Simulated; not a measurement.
# TaSe2: the cost of one run

Computed with an electronic-structure code (DFT PBE+D3(BJ), scalar-relativistic, plane waves, PAW, unless a step's input says otherwise).

2 further runs of the same task are left out: 2 set aside as unsound or not needed.

## (1) Starting point

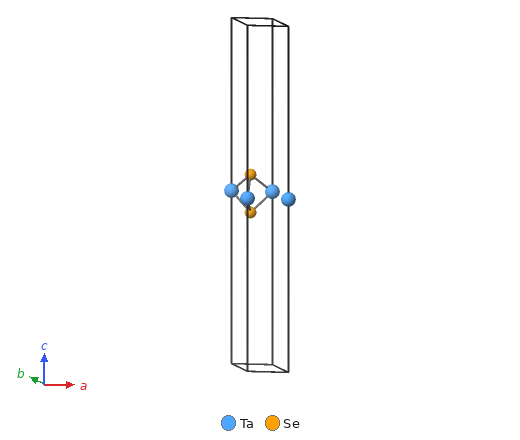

The starting structure, seen slightly off an axis (tantalum blue, selenium orange). Atoms on the faces are drawn again on the opposite ones.

As a file:

```cif
data_structure
_symmetry_space_group_name_H-M 'P-6m2'
_symmetry_Int_Tables_number 187
_cell_length_a 3.7347
_cell_length_b 3.7347
_cell_length_c 32.0000
_cell_angle_alpha 90.000
_cell_angle_beta 90.000
_cell_angle_gamma 120.000
_cell_volume 386.53
loop_
_atom_site_label
_atom_site_type_symbol
_atom_site_symmetry_multiplicity
_atom_site_Wyckoff_symbol
_atom_site_fract_x
_atom_site_fract_y
_atom_site_fract_z
_atom_site_occupancy
Ta1 Ta 1 b 0.00000 0.00000 0.50000 1
Se1 Se 2 h 0.33333 0.66667 0.55478 1
```

## (6) Plan of the scan

Atoms count from 1 in the order of the input.

The upper layer of a bilayer is slid over the lower one; relaxed at each slide: the heights of all atoms; the origin of the map has Se6 above Se2.

First coordinate, slide of the upper layer along the first cell vector, from Se6 above Se2: 6 values from 0.000 to 0.833, periodic. Second coordinate, slide of the upper layer along the second cell vector, from Se6 above Se2: 6 values from 0.000 to 0.833, periodic.

Relaxed at each point: the heights of all atoms. Points are written as (first, second).

The two vectors of the plane (Å): (3.437, 0.000, 0.000); (-1.718, 2.976, 0.000).

(The set-up runs are not shown.)

## (7) Point (0/6, 0/6) of the map's two axes

File input.yaml:

```yaml
crystal:
  lattice:
    - [3.4364948596, 0.0, 0.0]
    - [-1.7182474298, 2.9760918484, 0.0]
    - [0.0, 0.0, 24.22136928]
  atoms:
    - { symbol: Ta, position: [0.0, 0.0, 0.2551607322] }
    - { symbol: Se, position: [0.3333333333, 0.6666666667, 0.3245351057] }
    - { symbol: Se, position: [0.3333333333, 0.6666666667, 0.1857863586] }
    - { symbol: Ta, position: [0.6666666667, 1.3333333333, 0.5346116815] }
    - { symbol: Se, position: [0.3333333333, 0.6666666667, 0.6039860551] }
    - { symbol: Se, position: [0.3333333333, 0.6666666667, 0.465237308] }
basis:
  ecutwfc: 420
kpoints:
  mp_grid: { grid: [12, 12, 1] }
hamiltonian:
  xc: pbe
  dispersion: d3bj
scf:
  occupations: { method: gaussian, width: 0.1 }
output:
  forces: true
  eigenvalues: true
  write_density: true
  write_potential: true
  elf: true
  volumetric_format: npy
relax:
  adjacent_minimum: "off"
  f_tol: 0.003
  max_steps: 20
  constraints: [{ site: 2 }, { sites: [0, 1, 3, 4, 5], fix: xy }]
efield:
  axis: 3
  dipole_correction: true
  ramp_width: 0.04
```

Started as:

```console
dft run input.yaml --threads 1 --pin off --max-ram 3072MiB --backend cpu --events-out ev --progress --plain --runs-dir out
```

What time and memory should one allow on 1 thread of Arm Neoverse V1, shared host?

About 1.9 min, with a peak of 0.53 GiB.
